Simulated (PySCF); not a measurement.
## Saddle-point search of B$_{6}$H$_{9}$Br (part 1 of 2)

B$_{6}$H$_{9}$Br (nido-B6H10 (Br for H, site c on B)), computed with PBE0-D3(BJ)/def2-SVP saddle search from the GFN2-xTB point and Hessian, gas phase (PySCF 2.14.0).

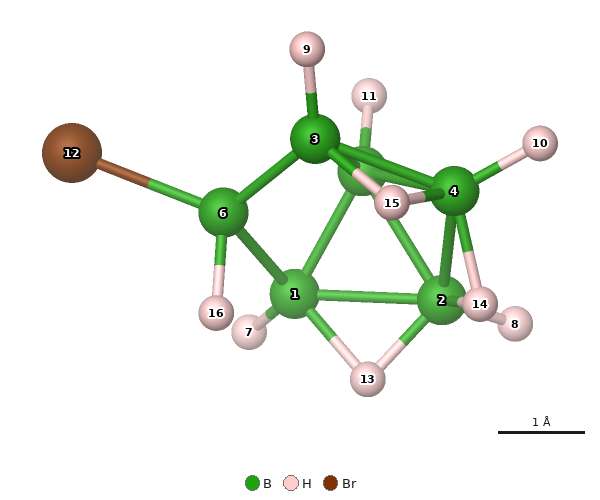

Fig. 1: The input geometry (ball-and-stick view, seen at a tilt; atoms are numbered from 1 in the order of the input). Bond lengths as drawn: B–B 1.63 to 1.86 Å, B–Br 1.98 Å and B–H 1.17 to 1.41 Å.

## The input
```
{"job": {"xc": "PBE0", "basis": "def2-SVP", "kind": "refine"}, "charge": 0, "multiplicity": 1}
B     -0.774851    -1.219227     0.032634
B     -1.110294     0.245018     0.990223
B      1.176964     0.596159    -0.821954
B      0.252512     1.398955     0.466356
B      0.534385    -0.330128     0.634538
B      0.435081    -0.800769    -1.208266
H     -1.213499    -2.293160     0.171070
H     -1.611922     0.244776     2.051872
H      2.274668     0.963279    -1.018818
H      0.642972     2.261262     1.159747
H      1.307322    -0.812310     1.373523
Br     1.381857    -2.349188    -2.007468
H     -1.860402    -0.332144     0.135205
H     -1.113690     1.437948     0.513982
H      0.355056     1.687036    -0.781783
H     -0.676157    -0.697509    -1.690862
```

The first line tells a small driver script what to run in PySCF; the rest is the geometry in Å.

Command:
```bash
OMP_NUM_THREADS=1 python <driver script> task.json out
```

## What the program printed
```
step      E/eV     max force
  0    -74226.28651   1.6975
  1    -74226.47793   1.0304
  2    -74226.56236   0.7455
  3    -74226.54309   0.6938
  4    -74226.46160   0.7465
  5    -74226.41483   0.7888
  6    -74226.37867   0.6612
  7    -74226.38965   0.6063
  8    -74226.40777   0.7336
  9    -74226.43434   0.7300
 10    -74226.47340   0.7972
 11    -74226.47340   0.8524
 12    -74226.47942   0.7425
 13    -74226.46362   0.6167
 14    -74226.49489   0.1831
 15    -74226.49289   0.5687
 16    -74226.50256   0.1239
 17    -74226.50521   0.0645
 18    -74226.50522   0.0634
 19    -74226.50528   0.0532
 20    -74226.50566   0.0195
 21    -74226.50570   0.0128
```

## Trajectory as extended XYZ (Å, eV, eV/Å), 22 frames, from step=0 to step=21
```
16
Properties=species:S:1:pos:R:3:forces:R:3 step=0 energy=-74226.28651
B    -0.7749   -1.2192    0.0326    0.0550   0.7990  -1.0150
B    -1.1103    0.2450    0.9902    1.3750  -0.3470  -0.2120
B     1.1770    0.5962   -0.8220   -0.6360   0.1810   0.5170
B     0.2525    1.3990    0.4664    0.0120  -1.1130   0.1110
B     0.5344   -0.3301    0.6345   -0.0970   0.4340  -1.2910
B     0.4351   -0.8008   -1.2083    1.1220  -1.0040   0.7840
H    -1.2135   -2.2932    0.1711   -0.4630  -0.6050   0.1370
H    -1.6119    0.2448    2.0519   -0.3560   0.1110   0.5110
H     2.2747    0.9633   -1.0188    0.5620   0.3930  -0.0430
H     0.6430    2.2613    1.1597    0.0140   0.5550   0.4000
H     1.3073   -0.8123    1.3735    0.3830  -0.3450   0.4400
Br    1.3819   -2.3492   -2.0075   -0.0950   0.2150   0.1460
H    -1.8604   -0.3321    0.1352   -0.3390  -0.1210  -0.3080
H    -1.1137    1.4379    0.5140   -0.2590   0.5290  -0.3700
H     0.3551    1.6870   -0.7818   -0.1540   0.1890  -0.4260
H    -0.6762   -0.6975   -1.6909   -1.1230   0.1300   0.6190
16
Properties=species:S:1:pos:R:3:forces:R:3 step=1 energy=-74226.47793
B    -0.7993   -1.2213    0.0130    0.3590   0.4990  -0.7850
B    -1.0646    0.2307    0.9943    0.6090  -0.2210  -0.1840
B     1.1861    0.6002   -0.7924   -0.4140   0.1210   0.1870
B     0.2413    1.3914    0.4657    0.1560  -0.6460   0.0360
B     0.5568   -0.3414    0.6028   -0.1920   0.2450  -0.6670
B     0.4409   -0.8190   -1.1647    0.6350  -0.7730   0.2470
H    -1.2336   -2.3031    0.2002   -0.2950  -0.3230   0.0310
H    -1.5997    0.2669    2.0493   -0.2290   0.0650   0.2920
H     2.2829    0.9858   -1.0042    0.3660   0.2670  -0.0510
H     0.5931    2.2774    1.1653   -0.0110   0.3550   0.2450
H     1.3327   -0.8417    1.3405    0.2300  -0.2030   0.3150
Br    1.3455   -2.3672   -1.9877   -0.0110   0.1380   0.0860
H    -1.8465   -0.3674    0.1346   -0.3110   0.1740  -0.0520
H    -1.1210    1.4247    0.4639   -0.1490   0.2060  -0.1940
H     0.3487    1.6826   -0.7973   -0.1060   0.0670  -0.2090
H    -0.6633   -0.5986   -1.6834   -0.6380   0.0270   0.7030
16
Properties=species:S:1:pos:R:3:forces:R:3 step=2 energy=-74226.56236
B    -0.7773   -1.2302   -0.0151   -0.3030   0.5250  -0.4340
B    -1.0641    0.2043    0.9820    0.6290   0.0530   0.0330
B     1.1964    0.6054   -0.7874   -0.3060   0.0460   0.1290
B     0.2430    1.3778    0.4649    0.0830  -0.3600   0.1200
B     0.5754   -0.3520    0.5882   -0.1360   0.2120  -0.2840
B     0.4665   -0.8415   -1.1406    0.3440  -0.4150  -0.1420
H    -1.2576   -2.2943    0.2127   -0.1490  -0.1600  -0.1130
H    -1.5914    0.2740    2.0448   -0.1210   0.0280   0.2050
H     2.2849    1.0232   -1.0166    0.2240   0.1400  -0.0320
H     0.5421    2.2862    1.1741    0.0450   0.1760   0.0780
H     1.3573   -0.8692    1.3169    0.0910  -0.0910   0.3060
Br    1.3276   -2.3961   -1.9681    0.0510   0.0870  -0.0240
H    -1.8818   -0.3302    0.1488    0.1160  -0.2180  -0.2250
H    -1.1099    1.3917    0.4257   -0.1720   0.1770  -0.1120
H     0.3402    1.6703   -0.8068   -0.0790   0.0440  -0.1310
H    -0.6512   -0.5193   -1.6236   -0.3180  -0.2430   0.6230
16
Properties=species:S:1:pos:R:3:forces:R:3 step=3 energy=-74226.54309
B    -0.7991   -1.2123   -0.0218    0.1420   0.1660  -0.3270
B    -1.0348    0.2071    1.0019    0.2850  -0.1130  -0.0630
B     1.2051    0.5976   -0.7796   -0.1690   0.0680   0.0220
B     0.2521    1.3667    0.4715   -0.1130  -0.0850   0.1550
B     0.5861   -0.3622    0.5925   -0.0080   0.0930  -0.2890
B     0.4752   -0.8576   -1.1411   -0.0100  -0.1360   0.1130
H    -1.2851   -2.2766    0.2232   -0.0470  -0.0890  -0.1980
H    -1.5984    0.2905    2.0495   -0.0740  -0.0220   0.1060
H     2.2801    1.0541   -1.0319    0.0960   0.0300   0.0090
H     0.4929    2.3072    1.1737    0.1060   0.0040  -0.0430
H     1.3837   -0.9051    1.2946   -0.0250   0.0150   0.2750
Br    1.3079   -2.4303   -1.9460    0.0500   0.1040  -0.0830
H    -1.8403   -0.3574    0.1422   -0.1520   0.1080  -0.0400
H    -1.1259    1.3555    0.3937    0.0830   0.2500  -0.0310
H     0.3190    1.6476   -0.8036   -0.0040   0.0320  -0.1300
H    -0.6184   -0.4250   -1.6188   -0.1610  -0.4240   0.5250
16
Properties=species:S:1:pos:R:3:forces:R:3 step=4 energy=-74226.46160
B    -0.7817   -1.2329   -0.0023   -0.2450   0.1030  -0.1800
B    -1.0176    0.1778    1.0173   -0.0260   0.1500   0.0590
B     1.2033    0.5853   -0.7542   -0.0850   0.1580  -0.1420
B     0.2192    1.3740    0.4690    0.4200  -0.2240   0.0300
B     0.6004   -0.3683    0.5985   -0.0710   0.0940  -0.1460
B     0.4567   -0.8742   -1.1230   -0.0220  -0.0160  -0.1640
H    -1.3031   -2.2877    0.2143    0.0120  -0.0670  -0.0860
H    -1.6067    0.3085    2.0555    0.0610  -0.0450  -0.0470
H     2.2748    1.0510   -1.0124    0.0510  -0.0120  -0.0360
H     0.4610    2.3309    1.1464    0.1430  -0.0030  -0.0020
H     1.4114   -0.8999    1.2992   -0.0490   0.0580   0.1970
Br    1.2782   -2.4387   -1.9695    0.0520   0.1690  -0.0420
H    -1.8287   -0.3554    0.1534   -0.0720  -0.0060  -0.0590
H    -1.0914    1.3457    0.3717   -0.3730   0.0570   0.0710
H     0.3033    1.6218   -0.8160    0.0090   0.0630   0.0080
H    -0.5792   -0.3377   -1.6480    0.1960  -0.4790   0.5380
16
Properties=species:S:1:pos:R:3:forces:R:3 step=5 energy=-74226.41483
B    -0.7852   -1.2494    0.0230   -0.0920   0.2060  -0.2650
B    -1.0280    0.1840    1.0236    0.1270   0.0200  -0.0860
B     1.2176    0.5791   -0.7413   -0.1640  -0.0950  -0.1570
B     0.2434    1.3571    0.4611   -0.4080   0.2140   0.1820
B     0.6036   -0.3736    0.6103   -0.0010   0.1120  -0.0690
B     0.4611   -0.8831   -1.1034   -0.2590  -0.0560  -0.2970
H    -1.3123   -2.3084    0.2140    0.0650  -0.0270  -0.0300
H    -1.6000    0.3239    2.0665    0.0090  -0.0580   0.0210
H     2.2902    1.0375   -0.9973    0.0770   0.0250  -0.0860
H     0.4521    2.3570    1.0989    0.1160  -0.1970  -0.0150
H     1.4109   -0.8768    1.3391   -0.0850   0.0220   0.1280
Br    1.2419   -2.4162   -2.0460    0.0660   0.1790   0.0710
H    -1.8352   -0.3796    0.1747   -0.0610   0.0130  -0.0460
H    -1.1380    1.3184    0.3560    0.2830   0.1250   0.0880
H     0.2950    1.5896   -0.8324    0.0810   0.0750   0.0590
H    -0.5171   -0.2593   -1.6469    0.2470  -0.5570   0.5010
16
Properties=species:S:1:pos:R:3:forces:R:3 step=6 energy=-74226.37867
B    -0.7868   -1.2700    0.0543    0.0550   0.0020  -0.3220
B    -1.0334    0.1712    1.0176   -0.0280   0.0640   0.0720
B     1.2206    0.5541   -0.7347   -0.2230   0.1950  -0.0940
B     0.2006    1.3680    0.4556    0.2020  -0.2970  -0.0330
B     0.6007   -0.3660    0.6119   -0.0660  -0.0440   0.0280
B     0.4388   -0.8975   -1.1062   -0.4940  -0.0710  -0.0580
H    -1.2943   -2.3360    0.2864    0.1080   0.0760  -0.0300
H    -1.5982    0.3578    2.0633    0.0500  -0.0840  -0.0980
H     2.3021    0.9928   -1.0035   -0.0260   0.0190  -0.0930
H     0.4299    2.3431    1.1028    0.1190   0.0430   0.1250
H     1.3984   -0.8449    1.3711   -0.0680   0.0250   0.0250
Br    1.2167   -2.3753   -2.1299    0.1160   0.0870   0.1280
H    -1.8505   -0.4198    0.1891   -0.0120   0.0960  -0.0390
H    -1.1225    1.3098    0.3160   -0.0920   0.1150   0.0530
H     0.3302    1.6038   -0.8134    0.0330   0.1680  -0.0850
H    -0.4522   -0.1911   -1.6805    0.3260  -0.3920   0.4210
16
Properties=species:S:1:pos:R:3:forces:R:3 step=7 energy=-74226.38965
B    -0.7793   -1.2931    0.0621   -0.4620  -0.1240   0.1010
B    -1.0451    0.1802    0.9902   -0.1120   0.0430   0.0990
B     1.1845    0.5675   -0.7458    0.1170  -0.1770  -0.2160
B     0.2312    1.3544    0.4692   -0.4460   0.2520   0.1650
B     0.5916   -0.3688    0.6121    0.1380   0.1830  -0.0800
B     0.3947   -0.9033   -1.0836    0.0870  -0.1780  -0.5730
H    -1.2602   -2.3561    0.3756    0.1150   0.1850  -0.1190
H    -1.6204    0.3805    2.0276    0.0740  -0.0990  -0.0780
H     2.2782    0.9424   -1.0741   -0.1170  -0.0010  -0.0500
H     0.4336    2.3045    1.1781    0.1050  -0.0940  -0.0980
H     1.3788   -0.8480    1.3792   -0.0240  -0.0080   0.0130
Br    1.2510   -2.3217   -2.1453    0.0580   0.0910   0.1840
H    -1.8456   -0.4309    0.1645    0.0000   0.0700  -0.0380
H    -1.1214    1.3138    0.2722    0.1890   0.0070   0.1870
H     0.3899    1.6809   -0.7912   -0.0070   0.0050   0.0960
H    -0.4614   -0.2023   -1.6907    0.2850  -0.1530   0.4060
16
Properties=species:S:1:pos:R:3:forces:R:3 step=8 energy=-74226.40777
B    -0.8048   -1.2985    0.0917    0.3690   0.0620  -0.4620
B    -1.0606    0.1735    0.9784    0.1460   0.0030   0.1340
B     1.1732    0.5527   -0.7731   -0.1670   0.2670  -0.1150
B     0.2114    1.3616    0.4809    0.1450  -0.1760  -0.1110
B     0.5971   -0.3607    0.5853   -0.2030  -0.0980   0.3050
B     0.3996   -0.9277   -1.0944   -0.7300  -0.0040   0.0720
H    -1.2637   -2.3554    0.4411    0.0200   0.1350  -0.0970
H    -1.6462    0.3589    2.0044    0.0160  -0.0270   0.0850
H     2.2487    0.9228   -1.1676   -0.1540   0.0200   0.0440
H     0.4543    2.2676    1.2223    0.0740   0.0670  -0.0230
H     1.3684   -0.8501    1.3645   -0.0130   0.0430  -0.0060
Br    1.3104   -2.3098   -2.1109    0.1410  -0.1540  -0.0380
H    -1.8503   -0.4099    0.1184    0.0210   0.0210  -0.0500
H    -1.1054    1.3276    0.2956   -0.1390   0.1290   0.0340
H     0.4091    1.7291   -0.7513    0.0090  -0.1250  -0.0350
H    -0.4411   -0.1818   -1.6853    0.4640  -0.1630   0.2620
16
Properties=species:S:1:pos:R:3:forces:R:3 step=9 energy=-74226.43434
B    -0.7979   -1.2839    0.0253   -0.3950  -0.2610   0.5090
B    -1.0408    0.1738    0.9851   -0.3170  -0.0910  -0.0750
B     1.1377    0.5665   -0.7951    0.0840  -0.2600   0.0360
B     0.2152    1.3491    0.4928    0.1460   0.0100  -0.0530
B     0.5850   -0.3631    0.6193    0.2630   0.0510  -0.0930
B     0.4226   -0.9511   -1.0556    0.1990  -0.2230  -0.6660
H    -1.3003   -2.3176    0.4162    0.1270   0.2480  -0.2690
H    -1.6567    0.3219    2.0036    0.0750  -0.0610   0.0050
H     2.1957    0.9387   -1.2510   -0.2580  -0.0300   0.1750
H     0.4995    2.2548    1.2161    0.0780   0.1480  -0.0300
H     1.3467   -0.8433    1.4089    0.0170   0.0260   0.0290
Br    1.3733   -2.3135   -2.1170   -0.1460   0.2170   0.2840
H    -1.8217   -0.3698    0.0694    0.0730   0.0940   0.0620
H    -1.1059    1.3671    0.3446   -0.0650  -0.0230   0.1080
H     0.3900    1.6972   -0.7557   -0.1560   0.1280  -0.0480
H    -0.4425   -0.2268   -1.6069    0.2750   0.0280   0.0260
16
Properties=species:S:1:pos:R:3:forces:R:3 step=10 energy=-74226.47340
B    -0.8013   -1.2829    0.0578    0.0910   0.1490  -0.4670
B    -1.0489    0.1631    0.9900    0.0860   0.1320   0.0830
B     1.1174    0.5414   -0.7842    0.2030   0.2000  -0.5250
B     0.2409    1.3485    0.4834   -0.3690   0.0270   0.2240
B     0.6038   -0.3718    0.6196   -0.0770  -0.0050   0.0330
B     0.4446   -0.9868   -1.0643   -0.7050   0.2800   0.2450
H    -1.3542   -2.2971    0.3483   -0.0460  -0.1640   0.1110
H    -1.6513    0.2689    2.0183    0.0040  -0.0180   0.0540
H     2.1392    0.9678   -1.2639   -0.1200  -0.0680   0.1540
H     0.5543    2.2755    1.1735    0.0530   0.0240  -0.0350
H     1.3519   -0.8297    1.4425   -0.0090   0.0340  -0.1250
Br    1.3982   -2.3271   -2.0702    0.1480  -0.2370  -0.0950
H    -1.8029   -0.3195    0.0371    0.0730  -0.0650   0.0230
H    -1.1044    1.3808    0.4255    0.0920  -0.0140   0.0430
H     0.3072    1.6808   -0.7737    0.0370  -0.1560   0.0250
H    -0.3943   -0.2120   -1.6396    0.5390  -0.1170   0.2530
16
Properties=species:S:1:pos:R:3:forces:R:3 step=11 energy=-74226.47340
B    -0.8203   -1.2569   -0.0003    0.3630   0.0650   0.0030
B    -1.0321    0.1675    1.0079    0.0540  -0.1490   0.0290
B     1.1261    0.5611   -0.8190   -0.6190  -0.2050   0.5490
B     0.2198    1.3500    0.4932    0.4340  -0.0290  -0.3580
B     0.6042   -0.3687    0.6089   -0.0760   0.0430   0.3280
B     0.4845   -0.9719   -1.0468   -0.1450  -0.3160  -0.2380
H    -1.3933   -2.2817    0.2662    0.0990   0.0880  -0.0430
H    -1.6335    0.2306    2.0430    0.0010   0.0010  -0.0310
H     2.1489    1.0034   -1.1977    0.4720   0.2350  -0.2050
H     0.5849    2.3093    1.1157   -0.0530  -0.0720   0.0090
H     1.3554   -0.8146    1.4323   -0.0040  -0.0030  -0.0740
Br    1.3939   -2.3693   -2.0542   -0.0140   0.0390   0.1180
H    -1.7879   -0.2986    0.0424   -0.1630   0.0910  -0.0200
H    -1.1009    1.3982    0.4825   -0.1830   0.0720   0.0090
H     0.2498    1.6118   -0.8054   -0.0470   0.0610   0.0790
H    -0.3995   -0.2702   -1.5686   -0.1190   0.0790  -0.1540
```

Time and hardware: the PySCF run behind this (16 atoms in its input) needed 6.9 min of wall time on one thread of Arm Neoverse V1, with a peak memory of 0.64 GiB. The host was shared with other jobs, which can slow a run.
